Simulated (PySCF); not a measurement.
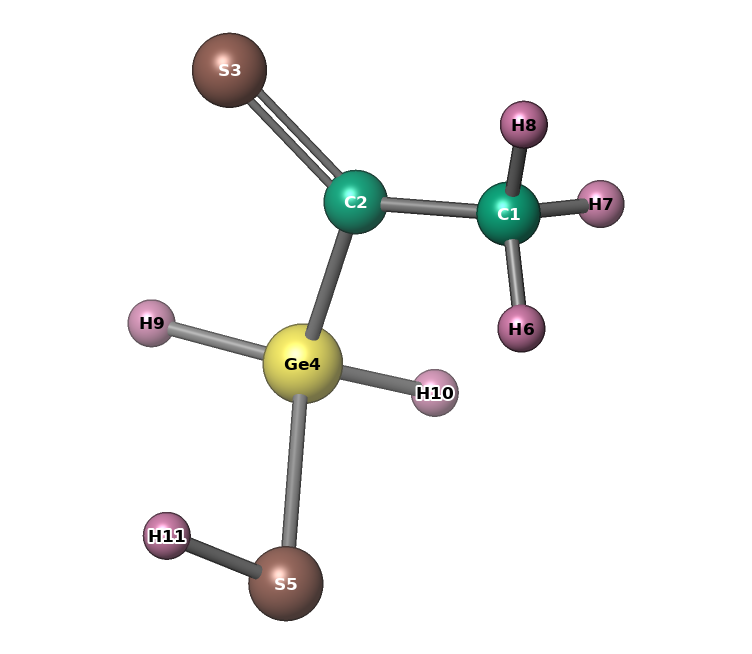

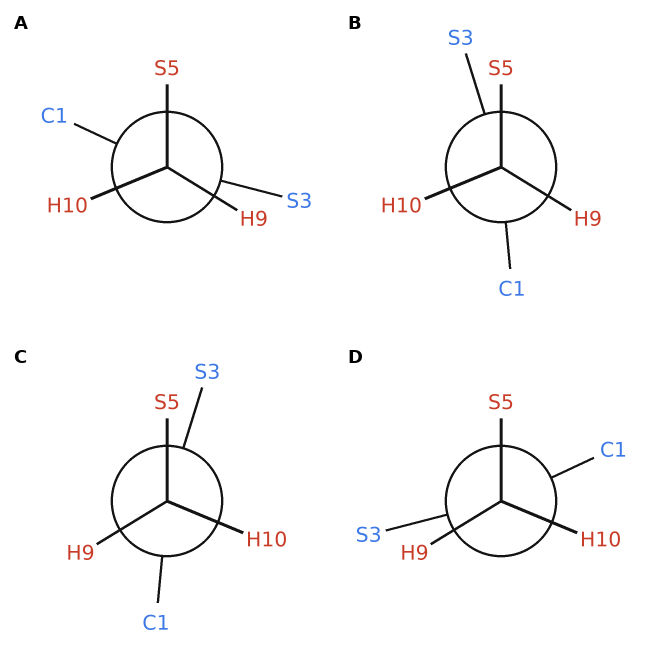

Atoms fade into the background with distance from the viewer. Bonds that would overlap in a projection are set slightly apart. Computed geometry: PBE0-D3(BJ)/def2-SVP optimisation. No frequency run is at hand to confirm it as a minimum.

Which Newman projection shows the view along Ge4–C2, with Ge4 in front?

Answer. D. The torsion angle S5–Ge4–C2–S3 is −112°, anticlinal.

The PBE0-D3(BJ)/def2-SVP geometry optimisation behind this (11 atoms in its input) took 62 s of wall time on one thread (processor not recorded).
